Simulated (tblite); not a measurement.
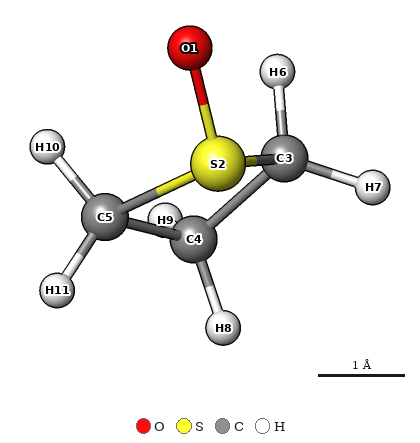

*The structure as given in the input (ball-and-stick view, seen at a tilt; atoms are numbered from 1 in the order of the input).*

Bond lengths as drawn: C–C 1.53 Å, C–H 1.09 Å, C–S 1.87 Å and O–S 1.46 Å.

**Molecular dynamics of C₃H₆OS**

System: C₃H₆OS (thietane 1-oxide), SMILES O=S1CCC1.
Method: GFN2-xTB Langevin dynamics, gas phase (tblite 0.8.0).

**Log**
```
t/fs     T/K   E - E0/eV
     0.0    369.2     0.0000
   525.0    449.3     0.5855
  1050.0    609.1     0.9873
  1575.0    657.3     0.7799
  2100.0    751.2     0.9538
  2625.0    342.0     0.6565
  3150.0    671.5     1.0039
  3675.0    310.6     0.8646
  4200.0    685.2     0.6061
  4725.0    597.3     0.9161
  5250.0    257.7     0.7523
  5775.0    502.4     0.6348
  6300.0    569.1     0.5656
  6825.0    781.3     1.0262
  7350.0    574.7     1.0449
  7875.0    809.8     0.5223
  8400.0    520.3     0.5876
  8925.0    670.5     0.7623
  9450.0    498.3     0.6729
  9975.0    367.3     0.6891
 10500.0    866.6     0.6257
 11025.0    701.9     0.7785
 11550.0    469.7     0.6508
 12075.0    756.6     0.7700
 12600.0    473.5     0.6287
```

**Trajectory as extended XYZ (Å, eV, eV/Å), 19 of the 25 frames kept, from step=0 to step=8400**
```
11
Properties=species:S:1:pos:R:3:forces:R:3 step=0 time_fs=0.0 energy=-456.05498 temperature=369.2
O    -0.4954    2.4698   -0.0141    0.0000  -0.0010  -0.0010
S    -0.1671    1.2906   -0.8076   -0.0010   0.0020   0.0010
C    -1.1078   -0.1884   -0.1581    0.0000  -0.0010   0.0000
C     0.1896   -0.9627    0.0515   -0.0010  -0.0010  -0.0010
C     1.1031    0.2579    0.0945    0.0000  -0.0010   0.0000
H    -1.5989    0.0927    0.7691    0.0020   0.0010  -0.0020
H    -1.8249   -0.6115   -0.8551    0.0000   0.0000   0.0010
H     0.4146   -1.5887   -0.8116    0.0000   0.0000   0.0000
H     0.2134   -1.5871    0.9450    0.0000   0.0000   0.0010
H     1.2344    0.6654    1.0928    0.0000   0.0000   0.0010
H     2.0607    0.1727   -0.4103    0.0000   0.0000  -0.0010
11
Properties=species:S:1:pos:R:3:forces:R:3 step=350 time_fs=525.0 energy=-455.46953 temperature=449.3
O    -1.1943    2.9862    1.5762    0.2100  -0.3150  -0.6340
S    -1.0078    2.2552    0.3091    0.5730   1.3020   1.1830
C    -1.9944    0.7516    0.3130   -2.4670  -1.5340  -1.0640
C    -0.7811   -0.0163   -0.1881    0.7950  -1.1660  -0.7740
C     0.3047    0.8995    0.4627   -0.6420  -0.4470  -0.7160
H    -2.5004    0.4101    1.2790    1.0080   0.6120  -1.1800
H    -2.8314    0.7700   -0.5253    1.3190   0.1030   1.7320
H    -0.8322   -0.0814   -1.3162    0.5020   0.7570   0.9810
H    -0.6280   -1.0851    0.0486   -0.4060   0.3400   0.5150
H     0.3998    0.5855    1.5317    0.3050   0.5030  -1.0140
H     1.2700    1.0431   -0.1142   -1.1970  -0.1560   0.9720
11
Properties=species:S:1:pos:R:3:forces:R:3 step=1050 time_fs=1575.0 energy=-455.27513 temperature=657.3
O    -1.4809    0.7313    0.4496   -0.1690  -1.4130   0.2390
S    -0.5716    1.7394   -0.0181   -0.2160   2.5760   0.3240
C     0.8269    1.2408   -1.0636   -0.3980  -3.2170  -0.6280
C     1.6271    0.8028    0.1510    0.2490   0.6070   0.0440
C     1.0111    1.8684    1.0513   -1.4790   0.1770  -0.3680
H     0.5779    0.5119   -1.9139    0.6650   0.9900   1.1890
H     1.2118    2.1494   -1.3582    0.5890   1.7610  -1.3050
H     2.6932    0.7150    0.1198    1.0860   0.9570  -0.4280
H     1.4206   -0.1968    0.3678   -1.3480  -1.5690   0.9450
H     0.7488    1.8363    2.1100    0.6300  -0.5980  -0.2010
H     1.3078    2.8853    0.7826    0.3920  -0.2700   0.1880
11
Properties=species:S:1:pos:R:3:forces:R:3 step=1400 time_fs=2100.0 energy=-455.10121 temperature=751.2
O    -1.9828    1.9334   -0.3298   -2.6650   0.5630   0.1130
S    -0.5943    1.7708   -0.5104    3.7440   0.4760   1.1320
C     0.2142    1.7451    1.2877    0.8440   0.7420  -1.5760
C     1.3487    2.6800    0.7138    0.0710  -0.5340   0.4290
C     0.5160    3.4808   -0.3112   -3.0680  -1.0040   2.9960
H    -0.5252    2.3591    1.8591    0.8310  -0.8580  -0.1900
H     0.6337    0.8280    1.7784   -0.9560   0.8220  -0.5500
H     2.1774    2.0899    0.1565   -1.4080   0.8300   1.0030
H     1.7872    3.1908    1.6069    0.0190   0.1340  -1.1020
H    -0.2214    4.2953    0.1702    1.7540  -1.7250  -1.0310
H     0.8962    3.7606   -1.2319    0.8340   0.5530  -1.2250
11
Properties=species:S:1:pos:R:3:forces:R:3 step=1750 time_fs=2625.0 energy=-455.39846 temperature=342.0
O    -1.3529    3.1522    1.2114    0.8070  -2.1120  -0.4850
S    -0.6244    1.8387    1.0918    0.5700   2.3360   0.1570
C     1.1320    2.2799    1.6988    0.3070  -0.6320   1.9830
C     1.5251    2.8267    0.3684   -1.2900   1.0290  -0.7820
C     0.5637    1.9792   -0.4661   -3.2280   1.8800  -0.2840
H     1.2630    3.0190    2.5596   -0.5540  -1.1210  -0.9800
H     1.6481    1.3002    1.9670   -0.5890   1.2000  -0.3470
H     2.5294    2.6305    0.1307    1.4210   0.1480  -0.4440
H     1.2830    3.9465    0.3123    0.3400  -1.5770  -0.0960
H    -0.1546    2.4597   -1.2614    1.7510  -0.4510   1.2070
H     0.8669    1.0361   -0.8382    0.4640  -0.7000   0.0720
11
Properties=species:S:1:pos:R:3:forces:R:3 step=2450 time_fs=3675.0 energy=-455.19042 temperature=310.6
O    -2.1249    2.4626    2.3434   -0.1370  -0.1980  -0.2320
S    -2.0042    1.1499    1.7004   -0.4050   0.1030   0.0050
C    -0.2412    0.7747    1.5295    0.9560  -2.2190  -0.7620
C    -0.2401    0.7051   -0.0296    0.3280  -2.1490   1.2590
C    -1.5356    1.3901   -0.1141   -2.8380  -0.2420  -0.5530
H     0.4254    1.5391    1.7580    0.6970   1.5520   0.9700
H     0.0665   -0.1069    2.1077   -0.0990  -0.0070  -0.3280
H    -0.1958   -0.2906   -0.4880   -0.0610   0.0510   0.3950
H     0.5634    1.2832   -0.4039    0.8500   0.4050  -0.6970
H    -1.2072    2.3930    0.0387   -1.1020   1.2700  -1.1830
H    -2.3722    0.9959   -0.8456    1.8120   1.4330   1.1240
11
Properties=species:S:1:pos:R:3:forces:R:3 step=2800 time_fs=4200.0 energy=-455.44891 temperature=685.2
O    -2.6365    2.1170    0.9296    0.2230   0.9170  -0.5670
S    -2.4789    1.4745    2.2093   -0.0680  -1.1590   1.4100
C    -1.1266    2.1448    3.3931   -0.1250   2.9270  -1.8750
C    -0.1456    1.0942    3.0323    0.4630  -3.0250   1.0800
C    -1.0455    0.2979    2.0154    1.0730   0.7360   0.1610
H    -0.8693    3.2132    3.1192   -0.0210  -1.0400  -0.0510
H    -1.4266    2.2244    4.4088   -0.4590  -0.4630   0.6670
H     0.0350    0.4838    4.0602    0.0800   0.8840  -2.4270
H     0.8231    1.2821    2.5150   -0.6650   0.4580   0.9030
H    -0.6601    0.3884    0.9780   -0.3250  -0.1110   0.6460
H    -1.2318   -0.7362    2.2586   -0.1750  -0.1250   0.0530
11
Properties=species:S:1:pos:R:3:forces:R:3 step=3150 time_fs=4725.0 energy=-455.13891 temperature=597.3
O    -2.0070    1.1163    1.7696   -1.2220   1.5740  -1.8850
S    -1.0937    0.7266    2.7738    2.1240  -2.2690   2.8780
C    -0.1158    1.9605    3.8875   -1.9540   2.4940  -2.0320
C     1.1240    1.7767    3.0662    2.7460   3.2640   2.2950
C     0.7060    0.7513    2.1654   -1.3190  -1.1960  -3.5270
H    -0.4948    3.0265    3.8282    0.1760  -1.1860   0.3530
H    -0.2186    1.5610    4.8561    0.3130  -0.3020   0.9220
H     1.9018    1.4081    3.7299    0.5180  -0.0080   0.1490
H     1.5908    2.8172    2.6569   -1.2150  -2.2240   0.4530
H     0.5563    1.1414    1.1263    0.4680  -0.6140   0.4750
H     1.2907   -0.1883    2.1706   -0.6360   0.4660  -0.0820
11
Properties=species:S:1:pos:R:3:forces:R:3 step=3850 time_fs=5775.0 energy=-455.42020 temperature=502.4
O    -1.5045    1.7703    3.8473   -0.8540   0.8340   2.1050
S    -0.6986    1.1926    2.8354    0.6980  -0.0950  -3.0260
C     0.9175    0.4314    3.2738    1.3490  -0.9660   0.1370
C     1.5434    1.2052    2.1210    1.0750   0.6650   0.0710
C     0.6775    2.4259    2.1455   -2.4260   1.2100   0.8320
H     1.3280    0.6466    4.2948   -0.4260  -0.0090  -1.0060
H     1.0794   -0.6485    3.0190   -0.7930   0.6590   0.8000
H     1.5150    0.6498    1.1768   -0.2610   0.2070   0.2420
H     2.5570    1.5049    2.3047    0.9480  -0.1670  -0.0210
H     0.8285    3.1575    3.0105    0.2110  -1.1190  -1.0960
H     0.4031    3.0565    1.2387    0.4790  -1.2180   0.9600
11
Properties=species:S:1:pos:R:3:forces:R:3 step=4200 time_fs=6300.0 energy=-455.48940 temperature=569.1
O     0.1611    0.1630    2.8219    0.1180  -0.2550   0.5110
S     1.1475    0.5532    1.8273   -0.6890  -0.4700  -0.9260
C     2.8278    0.8392    2.4887   -1.7340   2.2780   2.8100
C     2.7976    2.2914    2.0510   -1.3890   0.9680  -1.8430
C     1.2582    2.4075    1.8096    0.9580  -1.4820   1.1660
H     2.8260    0.7234    3.6017   -0.1230   0.1890  -0.7350
H     3.6427    0.3863    2.1255    2.5010  -2.2440  -1.5050
H     3.2688    2.4988    1.0649   -0.0120  -0.6480   0.4070
H     3.1838    3.0650    2.6635    0.3340   0.4250   1.1090
H     0.6171    2.8144    2.5590    0.0710   0.2400   0.9200
H     0.8394    2.6862    0.9043   -0.0340   1.0000  -1.9140
11
Properties=species:S:1:pos:R:3:forces:R:3 step=4550 time_fs=6825.0 energy=-455.02877 temperature=781.3
O     1.3995   -0.8920    0.3502   -2.2040  -0.3530  -1.1740
S     2.5833   -0.5216    1.0290    2.7410   1.3800   1.4850
C     2.2102    0.8439    2.3457    0.7120   0.2490  -2.2890
C     2.9388    1.9044    1.5414    0.3510   2.2210   0.8670
C     3.3891    1.1271    0.3785   -0.5770  -1.5770  -1.2960
H     1.2149    1.0969    2.0705   -1.1250  -0.5150   1.5420
H     2.7531    0.7157    3.2413   -0.8210  -0.5210   1.1830
H     3.7732    2.3916    2.0010    0.8320  -0.0200   0.9730
H     2.3052    2.8171    1.3316    0.1710  -1.0630  -0.3090
H     2.8674    1.5698   -0.4512    0.4030  -0.5940  -1.0400
H     4.4382    0.8291    0.2262   -0.4820   0.7950   0.0570
11
Properties=species:S:1:pos:R:3:forces:R:3 step=5250 time_fs=7875.0 energy=-455.53264 temperature=809.8
O     2.0326   -1.3524   -0.1084    2.1110  -0.1870   0.0080
S     3.4862   -1.6687   -0.2958   -0.5410   0.2980   0.1370
C     4.1906   -2.2598    1.3622    0.9680   0.7560  -0.2090
C     5.1404   -1.0208    1.5094    0.7500  -1.0250   0.1030
C     4.6025   -0.2279    0.3204    0.3790   0.6090  -0.8270
H     3.3082   -2.2494    1.9779    0.1100  -0.3310   0.5660
H     4.8106   -3.1891    1.3428   -1.1420   0.5600   0.0060
H     6.1754   -1.4177    1.3693   -0.5620   0.4660  -0.3850
H     5.2442   -0.5145    2.5058   -0.8180  -0.2450  -0.8480
H     3.8662    0.5161    0.6227    0.3010   0.2030  -0.0270
H     5.3733    0.2406   -0.4432   -1.5560  -1.1040   1.4760
11
Properties=species:S:1:pos:R:3:forces:R:3 step=5600 time_fs=8400.0 energy=-455.46735 temperature=520.3
O     3.1511   -2.4692    0.6976    1.6490  -0.1260  -0.1540
S     4.6351   -2.4541    0.5400   -1.7790   1.0580  -0.6770
C     5.3733   -1.6149    2.0089    0.1350  -1.2390   1.0200
C     6.1646   -0.6919    1.1681   -0.1170   1.6020  -1.4830
C     5.1769   -0.6767   -0.0839    3.8600  -2.7420  -0.8960
H     4.5592   -1.2328    2.5879   -0.3880   0.5080   0.2550
H     5.9975   -2.2583    2.6581   -0.4150   0.1300  -0.2730
H     7.1060   -1.2095    0.9855    0.0630   0.3860  -0.5290
H     6.3739    0.3353    1.5571   -0.1310  -0.7730  -0.1620
H     4.4468    0.0239    0.0048   -2.0240   1.5730   0.3530
H     5.6460   -0.6049   -1.1919   -0.8520  -0.3750   2.5460
11
Properties=species:S:1:pos:R:3:forces:R:3 step=5950 time_fs=8925.0 energy=-455.29273 temperature=670.5
O     3.6471   -2.2622   -0.8546   -0.2070   0.4070  -0.3070
S     4.9380   -2.5502   -1.4628    1.0580   0.0500   1.1280
C     6.2397   -2.0238   -0.1571    0.8560  -0.7090   0.0390
C     6.7336   -0.7857   -0.9660    0.0210  -2.7440  -0.2540
C     5.8834   -1.0849   -2.2038    0.9550  -1.8120  -2.3450
H     5.8288   -1.7472    0.8169   -0.1710  -0.3690  -0.2950
H     7.0579   -2.8199   -0.0143   -1.3090   1.0540  -0.2280
H     7.8271   -0.9730   -0.9903   -0.5900   1.0520  -0.7260
H     6.4283    0.1010   -0.4948    0.0190   1.2000   0.4630
H     5.2170   -0.3665   -2.6853    0.5020   0.1840   0.3910
H     6.4720   -1.6896   -3.1079   -1.1350   1.6880   2.1320
11
Properties=species:S:1:pos:R:3:forces:R:3 step=6650 time_fs=9975.0 energy=-455.36590 temperature=367.3
O     4.0279   -2.7801    0.5990   -2.0460   1.6800   0.6390
S     4.9233   -3.8459    0.3467    1.9290  -0.8920  -0.8650
C     6.6676   -3.0769    0.3946    0.2170  -2.0200   0.4730
C     6.6036   -2.7386   -1.0622   -3.4580   0.1240   0.6030
C     5.3759   -3.6350   -1.5051   -0.4920   2.4850   0.7500
H     6.9755   -2.3496    1.1669   -0.4750  -0.3720  -0.6350
H     7.2513   -4.0194    0.4737    0.1060   0.6280   0.3690
H     7.4683   -2.8369   -1.5673    2.8850  -0.6680  -1.8010
H     6.2736   -1.7327   -1.1838   -0.2100   1.0000  -0.0640
H     4.5457   -2.9388   -1.9788    1.5430  -1.7700   0.7020
H     5.5867   -4.5360   -2.0416    0.0000  -0.1960  -0.1690
11
Properties=species:S:1:pos:R:3:forces:R:3 step=7000 time_fs=10500.0 energy=-455.42926 temperature=866.6
O     5.0668   -1.9127    0.9348   -0.0990  -0.4630  -0.2480
S     5.0221   -3.1602    0.1592    0.7410   0.3660   0.4130
C     6.6410   -3.3238   -0.8698   -0.4500  -1.0400   0.0480
C     5.8536   -3.0841   -2.1593   -1.7010   0.4960   0.8870
C     4.4627   -2.7103   -1.5532   -0.8190  -2.6720  -0.2940
H     7.4497   -2.5682   -0.6494   -1.0050  -1.1020  -0.1670
H     6.9397   -4.3970   -0.8016    0.2500   1.0130   0.2430
H     5.7630   -3.7779   -2.9748    0.3890  -0.7170   0.1700
H     6.1721   -2.1740   -2.5265    1.0590   1.8110  -1.4410
H     4.2755   -1.6881   -1.5049   -0.2800   1.6530  -0.2160
H     3.4865   -3.2440   -1.9185    1.9140   0.6570   0.6060
11
Properties=species:S:1:pos:R:3:forces:R:3 step=7350 time_fs=11025.0 energy=-455.27648 temperature=701.9
O     6.2851   -2.2616    0.2923   -0.9250  -1.4890  -1.5030
S     5.7630   -3.4158   -0.5186   -0.9500   0.7890   0.7990
C     6.1892   -3.1758   -2.3105    0.6150   2.0460   0.4970
C     4.7732   -3.1484   -2.8137   -1.9720  -1.3880  -1.3000
C     4.0601   -3.0220   -1.5145    0.2780   2.8430   3.1950
H     6.7203   -2.1994   -2.1817   -0.4390  -0.5040  -0.8700
H     6.8431   -3.9079   -2.7202    0.3970  -0.4790  -0.3070
H     4.4787   -4.1685   -3.1742    0.5810   0.5570  -0.2110
H     4.3015   -2.4388   -3.5734    1.4160  -0.5210   0.7110
H     3.8628   -1.8865   -1.2608    0.2210  -2.0420  -0.3180
H     3.1886   -3.6047   -1.1546    0.7780   0.1890  -0.6920
11
Properties=species:S:1:pos:R:3:forces:R:3 step=8050 time_fs=12075.0 energy=-455.28499 temperature=756.6
O     6.2988   -6.5161   -1.7901   -0.4490  -0.1600   0.3360
S     4.8296   -6.5068   -1.8050    0.8400   0.8140  -0.5000
C     4.3720   -4.8852   -2.5955   -1.8060   0.3150  -0.6370
C     3.4542   -4.4162   -1.4577   -0.7740  -2.6300   0.6340
C     4.0191   -5.4919   -0.4263    0.4110   1.1910  -1.6290
H     5.1963   -4.2216   -2.5821    1.0200   0.1470  -0.7270
H     3.7994   -4.9962   -3.5625    1.0980   0.3260   0.7510
H     2.4312   -4.8670   -1.7417    0.9960   1.6190   0.6960
H     3.4804   -3.3718   -1.0792   -0.2170  -0.8560  -0.6900
H     4.7400   -5.0952    0.2904   -0.6380  -0.4870   0.1220
H     3.2292   -6.1674   -0.2399   -0.4820  -0.2790   1.6450
11
Properties=species:S:1:pos:R:3:forces:R:3 step=8400 time_fs=12600.0 energy=-455.42633 temperature=473.5
O     5.8841   -6.6076   -3.2576   -2.2900   0.8820   0.1640
S     4.3898   -6.4502   -3.1310    1.0320  -0.8260  -0.5570
C     3.6391   -4.8789   -3.9317   -1.8030   0.0900   2.0260
C     3.0924   -4.4285   -2.4655    1.3270  -1.7540  -2.0080
C     3.8971   -5.4237   -1.6545    1.5280  -0.3620   0.7510
H     4.4491   -4.2446   -4.2395   -0.0830   0.1950  -0.4420
H     2.7209   -4.9607   -4.6091    1.8870  -0.2280   0.4990
H     2.0506   -4.5831   -2.3875   -1.0530  -0.2810   0.0530
H     3.3044   -3.4148   -2.3435    0.4000   1.5450   0.6540
H     4.8340   -5.0701   -1.1916   -0.2240   0.4710  -0.4970
H     3.5036   -6.0389   -0.8308   -0.7210   0.2670  -0.6430
```

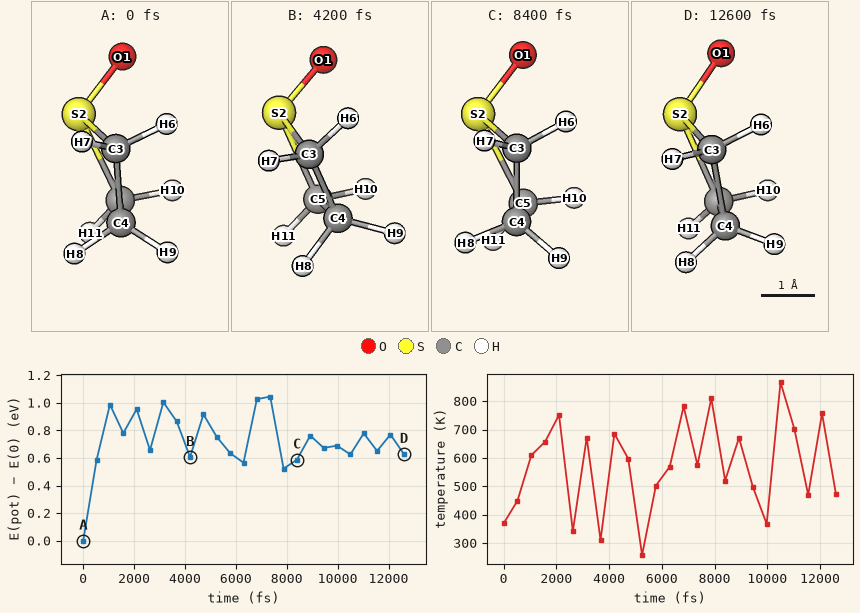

*Frames of the molecular dynamics (ball-and-stick, seen at an oblique angle) above the curves, on which the letters mark them.*

The trajectory kept here has 25 frames over 12600 fs. The temperature starts at 369 K, ranges from 258 to 867 K and averages 620 K over the second half. The potential energy ends 0.629 eV above its first value. After an unweighted best fit of the last frame on the first, the root-mean-square displacement is 0.15 Å.

This output came from the following input.

**The input**
```
{"job": {"dt": 1.5, "steps": 8000, "equilibration": 400, "friction": 0.005, "h_mass": 4.0, "temperature": 600, "xc": "GFN2-xTB", "basis": "xTB", "kind": "md"}, "charge": 0, "multiplicity": 1}
O     -0.495447     2.469777    -0.014083
S     -0.167117     1.290625    -0.807584
C     -1.107754    -0.188448    -0.158120
C      0.189579    -0.962747     0.051474
C      1.103146     0.257869     0.094531
H     -1.598913     0.092732     0.769087
H     -1.824912    -0.611453    -0.855066
H      0.414650    -1.588652    -0.811638
H      0.213431    -1.587116     0.945046
H      1.234382     0.665397     1.092792
H      2.060652     0.172699    -0.410294
```

The first line tells a small driver script what to run in tblite; the rest is the geometry in Å.

Launched with:
```bash
OMP_NUM_THREADS=1 python <driver script> task.json out
```

**Key numbers**

```tsv
quantity	value
outcome	finished
mean temperature over the second half	620 K
trajectory	25 frames kept, 12600 fs
hardware	1 CPU thread, shared host
wall time	33 s
peak memory	0.43 GiB
```

Hardware used: one thread of Arm Neoverse V1. The machine was shared with other jobs.
